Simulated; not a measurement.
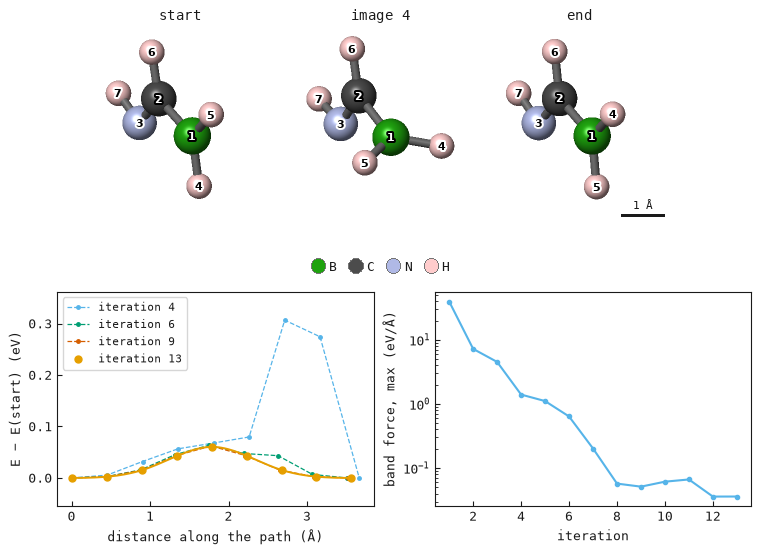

NEB run on CH4BN. Images are numbered from 0 (start) to 8 (end). The plot follows the band through its iterations. Style: ball-and-stick. Shown from a free direction.

Theory: RKS BLYP-D4/def2-SVP. Set-up: 7 movable images; climbing image; force threshold 0.05 eV/Å; iteration limit 60; starting path through a guess of the saddle point.

**Judge this run.**

The result is final at these settings. The band converged in 13 iterations. The largest component of the band force went from 40 to 0.036 eV/Å. The climbing image converged on the top of the path. Its vibrational analysis gives one imaginary mode (198i cm⁻¹), as a transition state must have. The first iteration put the highest image at 12.809 eV. The barrier is about 0.060 eV in both directions, with image 4 at the top; the ends have the same energy.

Wall-clock times: BLYP-D4/def2-SVP vibrational analysis, 32 s; BLYP-D4/def2-SVP path search (7 atoms), 1.8 min. They ran on one thread of Arm Neoverse V1. The times give a sense of scale, and aren't a controlled comparison. The hosts were shared with other jobs. The program was a development build.
